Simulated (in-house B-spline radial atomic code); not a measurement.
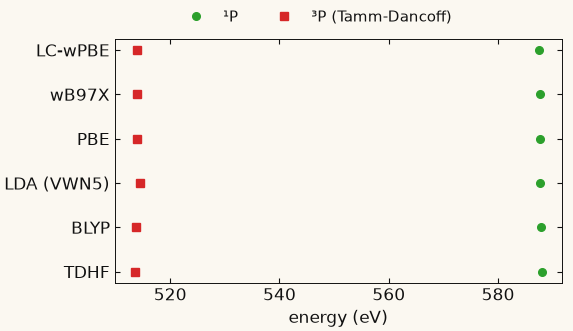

The closed-shell system Db⁶⁹⁺, [Ar] 3d10 4s2 4p6. All runs are linear response, scalar-relativistic (spin-free X2C), without spin-orbit coupling, computed with an in-house B-spline radial code. The plot shows the lowest ¹P (full response) and ³P (Tamm-Dancoff) excitations, 4p→4d, by BLYP, LC-wPBE, LDA (VWN5), PBE, TDHF and wB97X.

> How do the methods compare?

The ¹P energy runs from 587.5 eV (LC-wPBE) to 588.0 eV (TDHF), the ³P energy from 513.6 eV (TDHF) to 514.5 eV (LDA (VWN5)). The gap between the two (full singlet less Tamm-Dancoff triplet) is smallest for LDA (VWN5) (73.2 eV) and largest for TDHF (74.4 eV). Spin-orbit splitting, absent here, is large and would split and mix these terms.

Cost: 6 timed runs behind this took 1.5 to 2.8 s of wall time each (median 2 s), on one thread of Arm Neoverse N1. The hosts were shared with other jobs, which can slow a run.
